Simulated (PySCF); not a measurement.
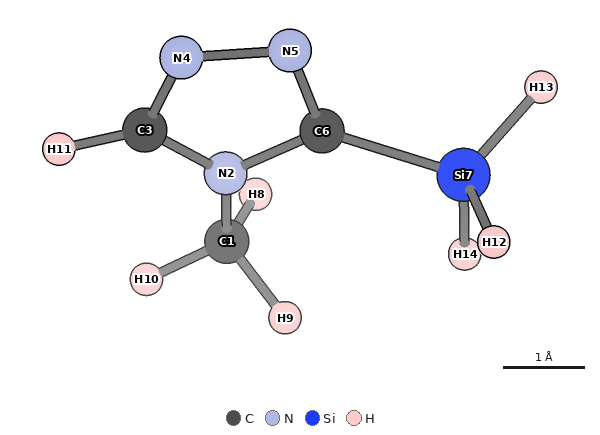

Fig. 1: The structure as given in the input (ball-and-stick view, seen at a tilt; atoms are numbered from 1 in the order of the input). Bond lengths as drawn: C–H 1.08 to 1.19 Å, C–N 1.30 to 1.46 Å, C–Si 1.86 Å, H–Si 1.49 to 1.55 Å and N–N 1.35 Å.

# Run report: C3H7N3Si, NMR shielding calculation

The run: NMR shielding calculation of C3H7N3Si. Method and program: GIAO PBE0/pcSseg-1 NMR shielding, non-relativistic, gas phase (PySCF 2.14.0).

The geometry comes from this level: GFN2-xTB, normal-mode sample at 300 K. It belongs to a series of runs on one base structure; here: normal-mode sample 2 at 300 K. Figures and captions count atoms from 1; the log counts them from 0 in places.

Input
```
{"job": {"kind": "nmr", "xc": "PBE0", "basis": "pcSseg-1"}, "charge": 0, "multiplicity": 1}
C     -1.016408    -1.323236     0.066718
N     -0.796399     0.123710     0.037910
C     -1.634410     1.195456     0.087207
N     -1.019174     2.290021    -0.230599
N      0.286476     2.026442    -0.468373
C      0.498212     0.706568    -0.152896
Si     2.154142    -0.122089     0.003675
H     -0.794583    -1.732522    -0.909384
H     -0.323714    -1.917237     0.831923
H     -2.054759    -1.633292     0.386378
H     -2.687187     1.239985     0.364428
H      2.715136     0.364272     1.360462
H      3.047172    -0.064117    -1.238846
H      1.942677    -1.586832     0.184423
```

The first line tells a small driver script what to run in PySCF; the rest is the geometry in Å.

Launch command:
```bash
OMP_NUM_THREADS=1 python <driver script> task.json out
```

Log
```
coarse grid: 12408 points
cycle   1  E = -571.6453631242  dE =  8.631e-01  |g| = 4.101e-01  |ddm| = 3.422e+00
cycle   2  E = -571.5367836760  dE =  1.086e-01  |g| = 8.167e-01  |ddm| = 1.115e+00
cycle   3  E = -571.6885612820  dE = -1.518e-01  |g| = 8.085e-02  |ddm| = 7.271e-01
cycle   4  E = -571.6895560737  dE = -9.948e-04  |g| = 3.896e-02  |ddm| = 7.591e-02
cycle   5  E = -571.6898417477  dE = -2.857e-04  |g| = 1.464e-02  |ddm| = 3.376e-02
cycle   6  E = -571.6898819597  dE = -4.021e-05  |g| = 3.671e-03  |ddm| = 1.102e-02
cycle   7  E = -571.6898849800  dE = -3.020e-06  |g| = 6.157e-04  |ddm| = 2.903e-03
final grid: 116136 points
cycle   8  E = -571.7270599488  dE = -2.748e-05  |g| = 5.878e-03  |ddm| = 2.479e-02
cycle   9  E = -571.7270570012  dE =  2.948e-06  |g| = 6.946e-03  |ddm| = 1.151e-02
cycle  10  E = -571.7270681925  dE = -1.119e-05  |g| = 1.538e-03  |ddm| = 6.340e-03
cycle  11  E = -571.7270687066  dE = -5.141e-07  |g| = 4.077e-04  |ddm| = 1.415e-03
cycle  12  E = -571.7270687396  dE = -3.293e-08  |g| = 1.490e-04  |ddm| = 3.704e-04
cycle  13  E = -571.7270687441  dE = -4.564e-09  |g| = 2.053e-05  |ddm| = 1.038e-04
cycle  14  E = -571.7270687442  dE = -7.117e-11  |g| = 9.677e-06  |ddm| = 2.337e-05
```

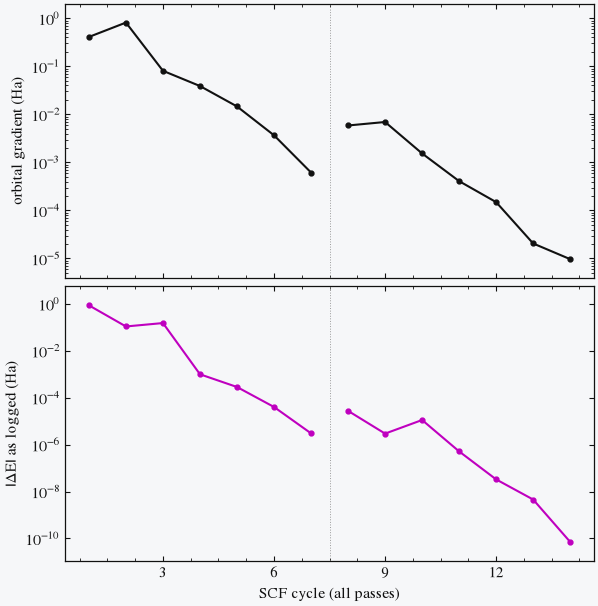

Fig. 2: Convergence of the self-consistent field: orbital gradient and size of the energy change against the SCF cycle. The dotted line marks the change from a coarse to the final integration grid. The first 7 cycles use a coarse grid, the final grid takes over at cycle 8, and the field converges after 14 cycles in all.

```
converged SCF energy = -571.7270687442

GIAO shielding tensors (ppm)
atom      isotropic    diamagn.    paramagn.     s11        s22        s33       span
  0 C      144.887     244.929    -100.042    125.246    133.942    175.472     50.226
  1 N       59.179     332.048    -272.869    -67.653     88.284    156.906    224.559
  2 C       42.282     250.552    -208.270    -40.661     57.439    110.068    150.730
  3 N     -116.721     327.683    -444.404   -360.221   -165.160    175.217    535.438
  4 N     -174.775     327.158    -501.933   -480.579   -201.497    157.752    638.332
  5 C       12.791     255.359    -242.567    -87.869     26.786     99.457    187.326
  6 Si     441.500     879.779    -438.279    414.950    442.542    467.008     52.058
  7 H       28.031      30.037      -2.005     23.695     25.881     34.519     10.824
  8 H       25.435      28.118      -2.683     20.508     25.534     30.264      9.755
  9 H       26.834      27.449      -0.614     22.284     25.775     32.443     10.159
 10 H       23.273      28.899      -5.626     20.521     23.208     26.089      5.567
 11 H       25.922      27.159      -1.237     22.765     23.974     31.027      8.262
 12 H       25.814      27.066      -1.252     22.750     23.942     30.750      7.999
 13 H       26.686      30.062      -3.376     22.869     27.226     29.963      7.095
```

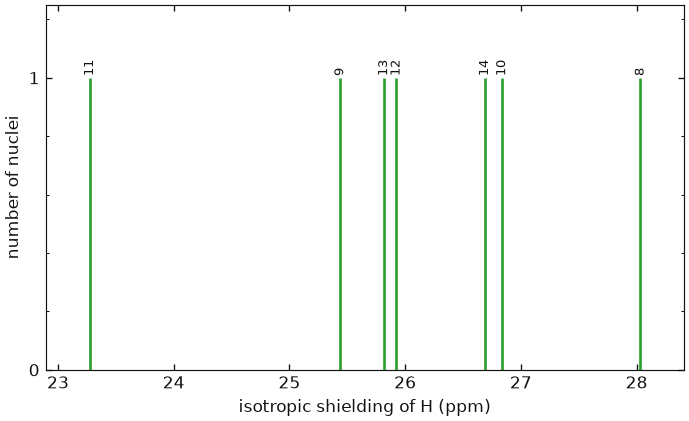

Fig. 3: Isotropic shieldings of the hydrogen nuclei in this fixed geometry, labelled by atom number; shielding grows to the right, so chemical shift grows to the left. The least shielded is H11 (23.3 ppm), the most shielded H8 (28.0 ppm).

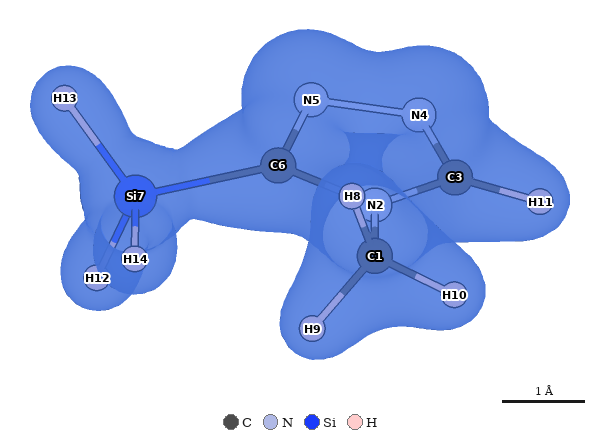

Fig. 4: Isosurface of the total electron density at 0.5 e/Å³ (blue), seen at an oblique angle. At this value the surface is in one piece. On the grid the lowest density along these lines, outside the cores, is 2.6 e/Å³ (C–N, 1.30 Å), 2.5 e/Å³ (N–N, 1.35 Å), 0.79 e/Å³ (C–Si, 1.86 Å) and 1.9 e/Å³ (C–H, 1.08 Å).

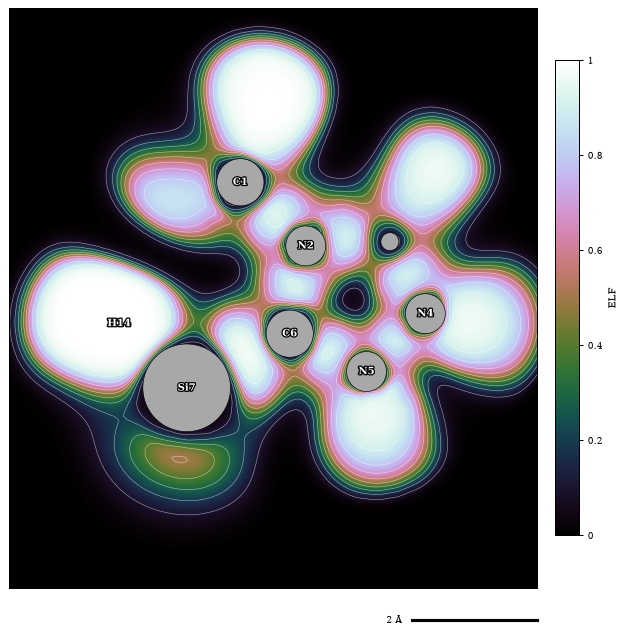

Fig. 5: Electron localisation function on the plane of atoms C6, Si7 and H14. Grey discs, where drawn, cover atomic cores. The section cuts through C, N, Si and H sites. C–N (1.37 Å): the ELF peaks at about 0.90 between the atoms, which marks a covalent bond. C–N (1.43 Å): the ELF peaks at about 0.90 between the atoms (a covalent bond). Si–H (1.49 Å): the ELF climbs to about 1 towards the hydrogen, as it does in any bond to H.

Results in brief

```tsv
quantity	value
outcome	converged
total energy	−571.727069 hartree
HOMO	−7.24 eV
LUMO	−0.85 eV
dipole moment	5.60 D
isotropic shielding, C	12.8 to 144.9 ppm
isotropic shielding, N	−174.8 to 59.2 ppm
isotropic shielding, Si	441.5 ppm
isotropic shielding, H	23.3 to 28.0 ppm
hardware	1 CPU thread, shared host
wall time	22 s
peak memory	0.73 GiB
```

Hardware: one thread of Arm Neoverse V2. The machine was shared with other jobs.
